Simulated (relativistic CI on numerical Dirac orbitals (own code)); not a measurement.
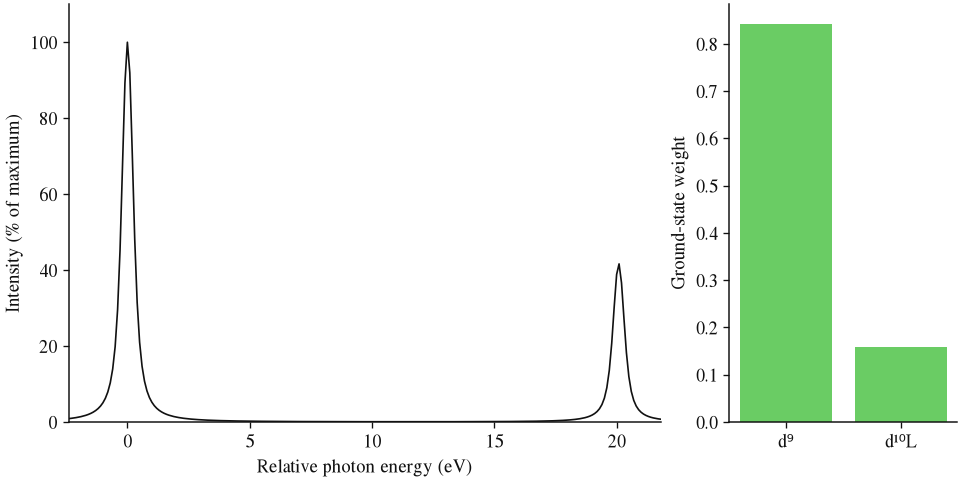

L₂,₃ X-ray absorption of nominal Cu²⁺ (d⁹) with Δ = 5.1, U_dd = 8.1, U_pd = 9.9, 10Dq = 1.4 (ligand 0.4), V(eg) = 3.05, V(t2g) = −1.4 eV, final-state hopping scaled by 0.8. Charge-transfer multiplet model of a cubic metal–ligand cluster, up to 1 ligand hole (L), atomic integrals computed for Dirac–Coulomb–Breit ions and scaled by 0.9, 300 K, Voigt broadening (Lorentzian 0.4 eV, Gaussian 0.3 eV). Energies are counted from the highest peak in the lower part of the range.

### What does the figure show?

The main maxima lie at 0.0 eV (100) and 20.1 eV (42), heights in % of the largest. The features below about 12 eV belong to the L₃ edge, those above mostly to the L₂ edge. The ground state is 84 % d⁹ and 16 % d¹⁰L, with 9.16 d electrons and S = 0.50.
